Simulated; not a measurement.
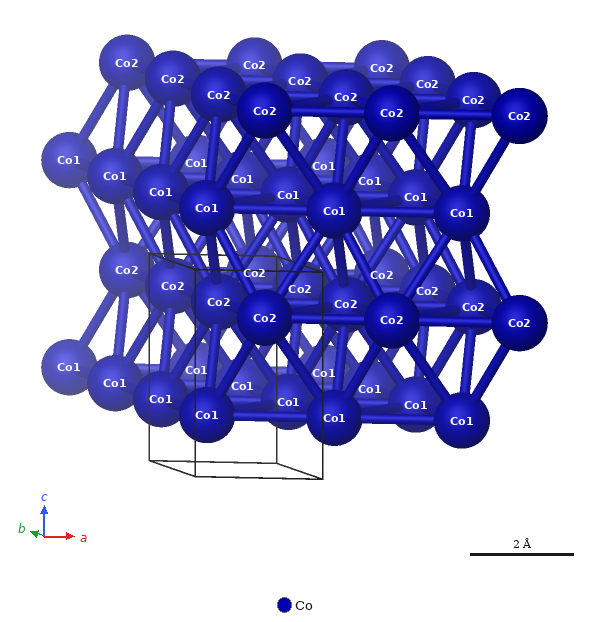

Figure 1. The input geometry (ball-and-stick view of the cell of the calculation, repeated 3 × 4 × 2, seen slightly off an axis; atoms are numbered from 1 in the order of the input). Near neighbours in the crystal (not all of them lie inside the picture): Co has 12 Co at 2.50 to 2.51 Å.

**Run report: Co, geometry relaxation (part 1 of 2)**

The run: geometry relaxation of Co (P6₃/mmc, 2 atoms in the cell). Method and program: DFT, PBEsol, PAW with the program's default frozen-core files, scalar-relativistic, spin-polarised.

The structure was built on a prototype by a generator; it need not be a known phase. It belongs to a series of runs on one base structure; here: bulk cell relaxed. Figures and captions count atoms from 1; the log counts them from 0 in places.

### The input
```yaml
crystal:
  lattice:
    - [2.5090426088, 0.0, 0.0]
    - [-1.2545213044, 2.1728946384, 0.0]
    - [0.0, 0.0, 4.0646490262]
  atoms:
    - { symbol: Co, position: [0.3333333333, 0.6666666667, 0.25], spin: 1.7 }
    - { symbol: Co, position: [0.6666666667, 0.3333333333, 0.75], spin: 1.7 }
magnetization:
  spin_polarized: true
kpoints:
  mp_grid: { grid: [20, 20, 11] }
scf:
  occupations: { method: fermi_dirac, width: 0.1 }
hamiltonian:
  xc: pbesol
  pseudopotentials: { kind: paw }
output:
  forces: true
  stress: true
relax:
  f_tol: 0.005
  max_steps: 40
  cell: {}
```

Hardware: 3 threads of Intel Xeon (Sapphire Rapids), 64 GiB of memory available, shared host.

Launch command:
```bash
dft run input.yaml --threads 3 --pin off --max-ram 9216MiB --backend cpu --events-out ev --progress --plain --runs-dir out
```

### Log
```
Engine: dft, x86_64-unknown-linux-gnu
Pseudopotentials: kind: paw
Pseudopotential: Co, paw, valence charge 17, recommended cutoff 420 eV (normal), Co.paw
Functional definition: PBEsol
  exchange = pbesol_x
  correlation = pbesol_c
Crystal: 2 atoms, lattice volume = 22.160 Å³
Basis set: ecut = 420 eV, 415 PW (Γ), exchange–correlation on 36×36×60 points (8 copies of the dense FFT grid, shifted against one another)
Bands: 23, of which v1, the nominal top of the filled ones, is band 17 counted from 1 (16 counted from 0)
Symmetry: 24 space group operations
Space group: P63/mmc (ITA 194), of the structure as read, at distance tolerance 2.8e-5 Å
Magnetic group: BNS 194.263 (UNI 1493), of the structure as read, at distance tolerance 2.8e-5 Å
k-points: 264 of 4400
Non-local potential: Co, projectors of the file, l = 0: 3, l = 1: 2, l = 2: 3, l = 3: 1
PAW form: soft (Blöchl's): semilocal exchange-correlation on the pseudo side does not see the compensation charge
PAW frozen core: Co, regenerated for the run's functional, and the local potential with it (the file was generated under x = pbe(κ = 0.804, μ = 0.2195149727645171), c = pbe(β = 0.06672455060314922))
PAW one-centre angular grid: Co, 590 points (default); XC on 64 Gauss nodes
Initial density: superposition of atomic densities (chi_scale 0.1, normalization cell)
Starting moments: Σ|m| = 3.4 μB on 2 of 2 sites
Initial wavefunctions: pseudopotential atomic-orbital guess
Functional: x = pbesol(κ = 0.804, μ = 0.12345679012345678), c = pbesol(β = 0.046)
SCF iter   1: F=—  HF=-10185.650081 eV  |F-HF|=—  |Δ(HF+E_count)|=         —  Δρ=1.08e-1 (↑4.40e-2 ↓1.08e-1)  dr2=2.90e0  dr2_m=2.12e-1  M=3.263 μB ∫|m|=3.390 μB  β_m=0.30  ethr=3.10e-3  ⟨swp⟩=4.9  Hψ=44447  notcnv=0
Mixer restart at iter 1: flushing history
preconditioner: auto → none  [metal: Δε(μ)=0.000 eV  Ē_g=8.919 eV  σ=0.100 eV  W_gap=0.00  n_scr=8 (ndim 8)  ℏωp=33.5 eV  f_vac=0.000  D(μ)=2.13/eV (n_scr^D=22)  sad-step TF]
SCF iter   2: F=—  HF=-10184.675634 eV  |F-HF|=—  |Δ(HF+E_count)|=   9.74e-1  Δρ=4.75e-2 (↑1.86e-2 ↓4.75e-2)  dr2=1.92e-1  dr2_m=2.07e-1  M=3.318 μB ∫|m|=3.483 μB  β_m=0.37  ethr=3.10e-3  ⟨swp⟩=2.5  Hψ=25215  notcnv=0  defer=46
SCF iter   3: F=—  HF=-10185.244886 eV  |F-HF|=—  |Δ(HF+E_count)|=         —  Δρ=3.22e-2 (↑3.22e-2 ↓2.16e-2)  dr2=1.15e-2  dr2_m=1.44e-1  M=3.382 μB ∫|m|=3.601 μB  β_m=0.37  ethr=5.63e-4  ⟨swp⟩=2.0  Hψ=15589  notcnv=0  defer=46
Mixer restart at iter 3: flushing history
SCF iter   4: F=—  HF=-10185.573320 eV  |F-HF|=—  |Δ(HF+E_count)|=   3.28e-1  Δρ=2.01e-2 (↑2.01e-2 ↓1.09e-2)  dr2=9.34e-3  dr2_m=4.83e-2  M=3.340 μB ∫|m|=3.583 μB  β_m=0.62  ethr=3.39e-5  ⟨swp⟩=2.4  Hψ=23825  notcnv=0  defer=46
SCF iter   5: F=—  HF=-10185.924066 eV  |F-HF|=—  |Δ(HF+E_count)|=   3.51e-1  Δρ=3.26e-3 (↑2.83e-3 ↓3.26e-3)  dr2=5.30e-3  dr2_m=4.18e-4  M=3.260 μB ∫|m|=3.552 μB  β_m=0.81  ethr=2.75e-5  ⟨swp⟩=2.0  Hψ=24385  notcnv=0  defer=46
SCF iter   6: F=—  HF=-10185.951126 eV  |F-HF|=—  |Δ(HF+E_count)|=   2.71e-2  Δρ=2.98e-3 (↑2.98e-3 ↓2.14e-3)  dr2=2.80e-3  dr2_m=4.53e-5  M=3.236 μB ∫|m|=3.543 μB  β_m=0.58  ethr=1.56e-5  ⟨swp⟩=2.0  Hψ=25926  notcnv=0  defer=47
SCF iter   7: F=—  HF=-10185.949478 eV  |F-HF|=—  |Δ(HF+E_count)|=   1.65e-3  Δρ=9.14e-4 (↑5.95e-4 ↓9.14e-4)  dr2=2.92e-4  dr2_m=1.85e-5  M=3.237 μB ∫|m|=3.543 μB  β_m=0.56  ethr=8.24e-6  ⟨swp⟩=2.6  Hψ=21145  notcnv=0  defer=46
SCF iter   8: F=—  HF=-10185.950035 eV  |F-HF|=—  |Δ(HF+E_count)|=   5.57e-4  Δρ=5.30e-4 (↑3.49e-4 ↓5.30e-4)  dr2=9.83e-5  dr2_m=4.40e-6  M=3.235 μB ∫|m|=3.542 μB  β_m=0.74  ethr=8.57e-7  ⟨swp⟩=2.2  Hψ=15924  notcnv=0  defer=46
SCF iter   9: F=—  HF=-10185.950177 eV  |F-HF|=—  |Δ(HF+E_count)|=   1.42e-4  Δρ=8.92e-5 (↑4.48e-5 ↓8.92e-5)  dr2=2.37e-6  dr2_m=1.69e-7  M=3.233 μB ∫|m|=3.541 μB  β_m=0.82  ethr=2.89e-7  ⟨swp⟩=2.0  Hψ=16898  notcnv=0  defer=46
SCF iter  10: F=—  HF=-10185.950181 eV  |F-HF|=—  |Δ(HF+E_count)|=   3.68e-6  Δρ=8.42e-6 (↑5.38e-6 ↓8.42e-6)  dr2=1.62e-8  dr2_m=4.75e-9  M=3.233 μB ∫|m|=3.541 μB  β_m=0.91  ethr=6.98e-9  ⟨swp⟩=2.0  Hψ=21165  notcnv=0  defer=46
SCF iter  11: F=-10185.950181 eV  HF=-10185.950181 eV  |F-HF|=1.38e-9  |Δ(HF+E_count)|=   2.92e-8  Δρ=3.05e-6 (↑1.29e-6 ↓3.05e-6)  dr2=2.21e-9  dr2_m=1.59e-10  M=3.233 μB ∫|m|=3.541 μB  ethr=4.77e-11  ⟨swp⟩=2.0  Hψ=36307  notcnv=0
SCF 1 converged in 11 iterations: F = -10185.950181 eV  dr2 = 2.21e-9
  greatest PAW one-centre occupation: 1.001 electrons in one spin orbital (limit 2), on the Co atom at site 1 (counted from 0), in its partial waves of l = 1
relax step   1: F+E_penalty+E_count = -10185.95018070 eV  Δ(F+E_penalty+E_count) = +0.000e0 eV  max|allowed force component| = 2.082e-17 eV/Å  Δτ_max = 0.0000 Å  P = -13.728 GPa  Ω = 22.160 Å³  (11 SCF iters, dr2 threshold 1.00e-7 eV, accepted)
Crystal: 2 atoms, lattice volume = 21.351 Å³
Basis set: ecut = 420 eV, 391 PW (Γ), exchange–correlation on 36×36×60 points (8 copies of the dense FFT grid, shifted against one another)
Initial density: handed on by an earlier stage of this run
Starting moments: Σ|m| = 3.4 μB on 2 of 2 sites; this step starts from the density that it was given
Initial wavefunctions: those handed on with the density
iter 1 solved again at ethr=8.40e-5 eV; its pass at ethr=3.10e-3 eV (dr2=2.85e-2 eV) is discarded
SCF iter   1: F=—  HF=-10186.007523 eV  |F-HF|=—  |Δ(HF+E_count)|=         —  Δρ=9.56e-3 (↑9.56e-3 ↓5.50e-3)  dr2=2.91e-2  dr2_m=1.12e-3  M=3.197 μB ∫|m|=3.484 μB  β_m=0.30  ethr=8.40e-5  ⟨swp⟩=1.0  Hψ=58412  notcnv=0
preconditioner: auto → none  [metal: Δε(μ)=0.007 eV  Ē_g=9.596 eV  σ=0.100 eV  W_gap=0.02  n_scr=8 (ndim 8)  ℏωp=34.1 eV  f_vac=0.000  D(μ)=1.73/eV (n_scr^D=22)]
SCF iter   2: F=—  HF=-10185.994539 eV  |F-HF|=—  |Δ(HF+E_count)|=   1.30e-2  Δρ=1.74e-3 (↑1.21e-3 ↓1.74e-3)  dr2=2.75e-4  dr2_m=1.58e-4  M=3.204 μB ∫|m|=3.492 μB  β_m=0.30  ethr=8.40e-5  ⟨swp⟩=2.0  Hψ=19555  notcnv=0
SCF iter   3: F=—  HF=-10185.996400 eV  |F-HF|=—  |Δ(HF+E_count)|=   1.86e-3  Δρ=1.57e-3 (↑8.08e-4 ↓1.57e-3)  dr2=1.40e-4  dr2_m=1.50e-4  M=3.201 μB ∫|m|=3.489 μB  β_m=0.61  ethr=8.08e-7  ⟨swp⟩=2.2  Hψ=18916  notcnv=0
SCF iter   4: F=—  HF=-10186.000820 eV  |F-HF|=—  |Δ(HF+E_count)|=   4.42e-3  Δρ=1.31e-3 (↑3.29e-4 ↓1.31e-3)  dr2=3.13e-4  dr2_m=6.55e-5  M=3.192 μB ∫|m|=3.481 μB  β_m=0.80  ethr=4.11e-7  ⟨swp⟩=2.0  Hψ=21645  notcnv=0
SCF iter   5: F=—  HF=-10186.002654 eV  |F-HF|=—  |Δ(HF+E_count)|=   1.83e-3  Δρ=4.04e-4 (↑5.20e-5 ↓4.04e-4)  dr2=1.70e-5  dr2_m=8.17e-6  M=3.183 μB ∫|m|=3.472 μB  β_m=0.90  ethr=4.11e-7  ⟨swp⟩=2.0  Hψ=21647  notcnv=0
SCF iter   6: F=—  HF=-10186.002660 eV  |F-HF|=—  |Δ(HF+E_count)|=   5.49e-6  Δρ=2.77e-4 (↑2.73e-4 ↓2.77e-4)  dr2=3.62e-5  dr2_m=7.71e-8  M=3.181 μB ∫|m|=3.469 μB  β_m=0.90  ethr=5.01e-8  ⟨swp⟩=2.1  Hψ=22193  notcnv=0
SCF iter   7: F=—  HF=-10186.002688 eV  |F-HF|=—  |Δ(HF+E_count)|=   2.80e-5  Δρ=1.42e-5 (↑1.42e-5 ↓1.08e-5)  dr2=5.64e-8  dr2_m=8.61e-10  M=3.182 μB ∫|m|=3.470 μB  β_m=0.95  ethr=5.01e-8  ⟨swp⟩=2.0  Hψ=21404  notcnv=0
SCF iter   8: F=-10186.002688 eV  HF=-10186.002688 eV  |F-HF|=1.08e-7  |Δ(HF+E_count)|=   1.41e-7  Δρ=2.00e-5 (↑1.20e-5 ↓2.00e-5)  dr2=1.32e-7  dr2_m=3.72e-9  M=3.182 μB ∫|m|=3.470 μB  ethr=1.66e-10  ⟨swp⟩=2.0  Hψ=38579  notcnv=0
SCF 2 converged in 8 iterations: F = -10186.002688 eV  dr2 = 1.32e-7
relax step   2: F+E_penalty+E_count = -10186.00268769 eV  Δ(F+E_penalty+E_count) = -5.251e-2 eV  max|allowed force component| = 7.401e-17 eV/Å  Δτ_max = 0.0000 Å  P = -6.394 GPa  Ω = 21.351 Å³  energy of the carried Pulay correction = +1.028e-3 eV  (8 SCF iters, dr2 threshold 2.00e-7 eV, accepted)
Crystal: 2 atoms, lattice volume = 20.691 Å³
iter 1 solved again at ethr=6.29e-5 eV; its pass at ethr=3.10e-3 eV (dr2=2.14e-2 eV) is discarded
SCF iter   1: F=—  HF=-10186.018274 eV  |F-HF|=—  |Δ(HF+E_count)|=         —  Δρ=8.92e-3 (↑8.92e-3 ↓4.41e-3)  dr2=2.18e-2  dr2_m=1.29e-3  M=3.145 μB ∫|m|=3.416 μB  β_m=0.30  ethr=6.29e-5  ⟨swp⟩=1.0  Hψ=58458  notcnv=0
preconditioner: auto → none  [metal: Δε(μ)=0.004 eV  Ē_g=9.867 eV  σ=0.100 eV  W_gap=0.01  n_scr=8 (ndim 8)  ℏωp=34.6 eV  f_vac=0.000  D(μ)=1.70/eV (n_scr^D=22)]
SCF iter   2: F=—  HF=-10186.008568 eV  |F-HF|=—  |Δ(HF+E_count)|=   9.71e-3  Δρ=1.82e-3 (↑1.15e-3 ↓1.82e-3)  dr2=2.25e-4  dr2_m=2.04e-4  M=3.152 μB ∫|m|=3.424 μB  β_m=0.30  ethr=6.29e-5  ⟨swp⟩=2.0  Hψ=19534  notcnv=0
SCF iter   3: F=—  HF=-10186.010215 eV  |F-HF|=—  |Δ(HF+E_count)|=   1.65e-3  Δρ=1.61e-3 (↑7.91e-4 ↓1.61e-3)  dr2=1.23e-4  dr2_m=1.74e-4  M=3.149 μB ∫|m|=3.421 μB  β_m=0.65  ethr=6.61e-7  ⟨swp⟩=2.0  Hψ=17392  notcnv=0
SCF iter   4: F=—  HF=-10186.014175 eV  |F-HF|=—  |Δ(HF+E_count)|=   3.96e-3  Δρ=1.20e-3 (↑3.29e-4 ↓1.20e-3)  dr2=2.82e-4  dr2_m=4.77e-5  M=3.141 μB ∫|m|=3.414 μB  β_m=0.83  ethr=3.61e-7  ⟨swp⟩=2.0  Hψ=21622  notcnv=0
SCF iter   5: F=—  HF=-10186.015410 eV  |F-HF|=—  |Δ(HF+E_count)|=   1.24e-3  Δρ=2.79e-4 (↑5.62e-5 ↓2.79e-4)  dr2=5.22e-6  dr2_m=4.74e-6  M=3.134 μB ∫|m|=3.406 μB  β_m=0.90  ethr=3.61e-7  ⟨swp⟩=2.0  Hψ=21622  notcnv=0
SCF iter   6: F=—  HF=-10186.015413 eV  |F-HF|=—  |Δ(HF+E_count)|=   2.76e-6  Δρ=1.98e-4 (↑1.98e-4 ↓1.87e-4)  dr2=1.69e-5  dr2_m=3.49e-8  M=3.132 μB ∫|m|=3.404 μB  β_m=0.90  ethr=1.53e-8  ⟨swp⟩=2.4  Hψ=22128  notcnv=0
SCF iter   7: F=—  HF=-10186.015425 eV  |F-HF|=—  |Δ(HF+E_count)|=   1.21e-5  Δρ=1.57e-5 (↑1.57e-5 ↓1.51e-5)  dr2=8.12e-8  dr2_m=2.93e-10  M=3.133 μB ∫|m|=3.405 μB  β_m=0.95  ethr=1.53e-8  ⟨swp⟩=2.0  Hψ=21437  notcnv=0
SCF iter   8: F=-10186.015425 eV  HF=-10186.015425 eV  |F-HF|=5.01e-8  |Δ(HF+E_count)|=   1.22e-7  Δρ=1.35e-5 (↑8.72e-6 ↓1.35e-5)  dr2=6.10e-8  dr2_m=1.28e-9  M=3.133 μB ∫|m|=3.405 μB  ethr=2.39e-10  ⟨swp⟩=1.8  Hψ=39260  notcnv=0
SCF 3 converged in 8 iterations: F = -10186.015425 eV  dr2 = 6.10e-8
relax step   3: F+E_penalty+E_count = -10186.01542536 eV  Δ(F+E_penalty+E_count) = -1.274e-2 eV  max|allowed force component| = 7.401e-17 eV/Å  Δτ_max = 0.0000 Å  P = +0.858 GPa  Ω = 20.691 Å³  energy of the carried Pulay correction = +1.894e-3 eV  (8 SCF iters, dr2 threshold 2.00e-7 eV, accepted)
Crystal: 2 atoms, lattice volume = 20.763 Å³
iter 1 solved again at ethr=6.66e-7 eV; its pass at ethr=3.10e-3 eV (dr2=2.26e-4 eV) is discarded
SCF iter   1: F=—  HF=-10186.015554 eV  |F-HF|=—  |Δ(HF+E_count)|=         —  Δρ=1.00e-3 (↑1.00e-3 ↓4.90e-4)  dr2=2.75e-4  dr2_m=1.66e-5  M=3.137 μB ∫|m|=3.411 μB  β_m=0.65  ethr=6.66e-7  ⟨swp⟩=2.4  Hψ=56082  notcnv=0
preconditioner: auto → none  [metal: Δε(μ)=0.003 eV  Ē_g=9.871 eV  σ=0.100 eV  W_gap=0.01  n_scr=2 (ndim 8)  ℏωp=34.6 eV  f_vac=0.000  D(μ)=1.70/eV (n_scr^D=22)]
SCF iter   2: F=—  HF=-10186.015557 eV  |F-HF|=—  |Δ(HF+E_count)|=   3.23e-6  Δρ=1.14e-3 (↑1.14e-3 ↓9.40e-4)  dr2=4.28e-4  dr2_m=2.01e-6  M=3.136 μB ∫|m|=3.409 μB  β_m=0.25  ethr=6.66e-7  ⟨swp⟩=2.0  Hψ=21444  notcnv=0
SCF iter   3: F=—  HF=-10186.015454 eV  |F-HF|=—  |Δ(HF+E_count)|=   1.03e-4  Δρ=3.11e-4 (↑1.98e-4 ↓3.11e-4)  dr2=1.86e-5  dr2_m=1.28e-6  M=3.137 μB ∫|m|=3.410 μB  β_m=0.65  ethr=6.66e-7  ⟨swp⟩=2.2  Hψ=18010  notcnv=0
SCF iter   4: F=—  HF=-10186.015510 eV  |F-HF|=—  |Δ(HF+E_count)|=   5.62e-5  Δρ=1.36e-4 (↑3.59e-5 ↓1.36e-4)  dr2=3.63e-6  dr2_m=6.68e-7  M=3.138 μB ∫|m|=3.411 μB  β_m=0.82  ethr=5.47e-8  ⟨swp⟩=2.0  Hψ=21243  notcnv=0
SCF iter   5: F=—  HF=-10186.015525 eV  |F-HF|=—  |Δ(HF+E_count)|=   1.49e-5  Δρ=3.63e-5 (↑1.43e-5 ↓3.63e-5)  dr2=1.55e-7  dr2_m=4.00e-8  M=3.138 μB ∫|m|=3.412 μB  β_m=0.85  ethr=1.07e-8  ⟨swp⟩=2.0  Hψ=21350  notcnv=0
SCF iter   6: F=—  HF=-10186.015525 eV  |F-HF|=—  |Δ(HF+E_count)|=   1.12e-7  Δρ=1.58e-5 (↑1.58e-5 ↓1.29e-5)  dr2=1.04e-7  dr2_m=7.46e-10  M=3.139 μB ∫|m|=3.412 μB  β_m=0.92  ethr=4.54e-10  ⟨swp⟩=2.0  Hψ=21388  notcnv=0
SCF iter   7: F=-10186.015525 eV  HF=-10186.015525 eV  |F-HF|=1.06e-7  |Δ(HF+E_count)|=   1.13e-7  Δρ=1.76e-5 (↑1.50e-5 ↓1.76e-5)  dr2=1.35e-7  dr2_m=4.84e-10  M=3.139 μB ∫|m|=3.412 μB  ethr=3.05e-10  ⟨swp⟩=2.1  Hψ=36987  notcnv=0
SCF 4 converged in 7 iterations: F = -10186.015525 eV  dr2 = 1.35e-7
relax step   4: F+E_penalty+E_count = -10186.01552539 eV  Δ(F+E_penalty+E_count) = -1.000e-4 eV  max|allowed force component| = 2.082e-17 eV/Å  Δτ_max = 0.0000 Å  P = +0.001 GPa  Ω = 20.763 Å³  energy of the carried Pulay correction = +1.798e-3 eV  (7 SCF iters, dr2 threshold 2.00e-7 eV, accepted)
Basis set: ecut = 420 eV, 391 PW (Γ), exchange–correlation on 36×36×54 points (8 copies of the dense FFT grid, shifted against one another)
Initial wavefunctions: pseudopotential atomic-orbital guess (no wavefunctions were taken with the density)
iter 1 solved again at ethr=4.98e-8 eV; its pass at ethr=3.10e-3 eV (dr2=1.69e-5 eV) is discarded
```

Time and hardware: the run behind this (2 atoms in its input) took 34 s (wall time) on 3 threads of Intel Xeon Platinum 8488C (Sapphire Rapids). The machine was shared with other jobs. The program was a development build.
